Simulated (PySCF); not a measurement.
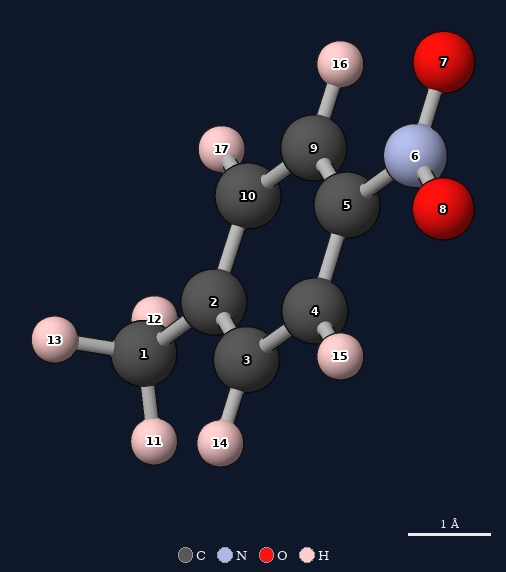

Starting structure of C$_{7}$H$_{7}$NO$_{2}$. Style: ball-and-stick. Shown from a free direction.

The start comes from GFN2-xTB. Its atoms were then displaced at random by about 0.01 Å.

These are results of PySCF, PBE0-D3(BJ)/def2-SVP geometry optimisation, gas phase, not measurements.

```xyz
17

C    -2.6836   -0.0790    0.1445
C    -1.2174   -0.0402    0.0615
C    -0.4665    0.1191    1.2086
C     0.9646    0.1581    1.1500
C     1.5544    0.0242   -0.0920
N     2.9886    0.0656   -0.1592
O     3.5125   -0.0529   -1.2522
O     3.6254    0.2013    0.8744
C     0.8102   -0.1182   -1.2254
C    -0.5675   -0.1571   -1.1545
H    -3.0497   -0.4540    1.1031
H    -3.1234   -0.6478   -0.6569
H    -3.1166    0.9728    0.0363
H    -0.9553    0.2191    2.1806
H     1.5306    0.2661    2.0400
H     1.3244   -0.2034   -2.1819
H    -1.1472   -0.2620   -2.0667
```

Where does the relaxation end?

Over 14 geometry steps the energy falls by 18.3 kJ/mol. The atom that moves furthest after the best rigid fit is H12 (0.12 Å). By element the largest moves are H 0.12 Å, C 0.05 Å, N 0.03 Å, O 0.02 Å. Among the contacts that change: C3–C4 1.433 → 1.389 Å, C1–H13 1.143 → 1.103 Å, C5–N6 1.436 → 1.466 Å, C1–C2 1.469 → 1.499 Å. Among the angles between lasting bonds that change: C5–C4–H15 122.5° → 119.2°, H12–C1–H13 105.1° → 107.4°, C3–C4–H15 120.1° → 122.2°.

Final geometry:

```xyz
17

C    -2.7205   -0.0457    0.1413
C    -1.2235   -0.0434    0.0644
C    -0.4484    0.1233    1.2213
C     0.9388    0.1622    1.1592
C     1.5552    0.0303   -0.0809
N     3.0189    0.0762   -0.1586
O     3.5239   -0.0314   -1.2543
O     3.6288    0.2212    0.8778
C     0.8216   -0.1433   -1.2489
C    -0.5654   -0.1802   -1.1655
H    -3.0764   -0.5325    1.0607
H    -3.1696   -0.5595   -0.7200
H    -3.1080    0.9869    0.1484
H    -0.9438    0.2235    2.1904
H     1.5560    0.2901    2.0486
H     1.3488   -0.2472   -2.1973
H    -1.1529   -0.3189   -2.0765
```

The end point in the same view:

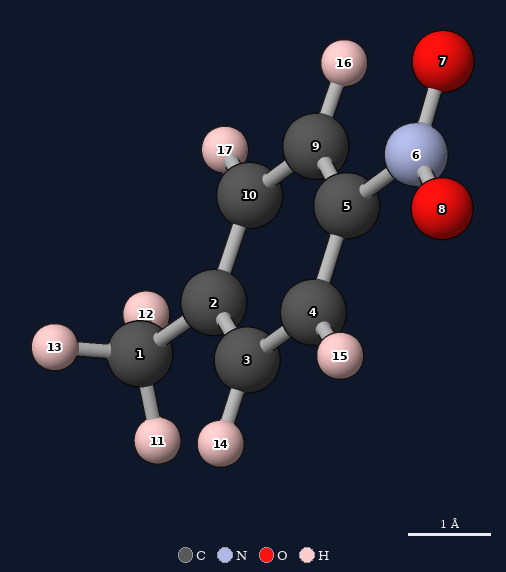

Timing: the PBE0-D3(BJ)/def2-SVP geometry optimisation behind this (17 atoms in its input) needed 4.2 min (wall time) on one thread of Arm Neoverse V1, with a peak memory of 0.73 GiB. The host was shared, so the time is rough.
